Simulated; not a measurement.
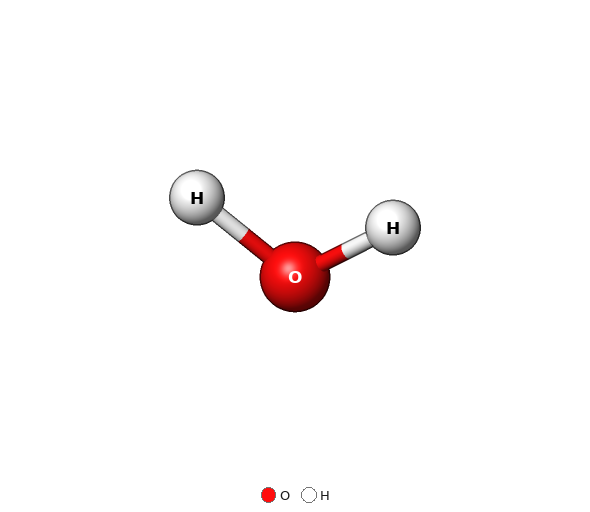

A ball-and-stick model of a molecule.

Computed geometry: PBE0-D4/def2-TZVP optimisation.

> What is the molecular formula?

H₂O, 3 atoms: 2 hydrogen and 1 oxygen.

> Which point group does it belong to?

C2v.

> Count the bonded pairs by element.

2 O–H. Sticks follow a distance rule.

Run time: the PBE0-D4/def2-TZVP relaxation behind this (3 atoms in its input) took 0.6 s (wall time) on 4 threads of Arm Neoverse V2. The host was shared, so the time is rough. The program was a development build.
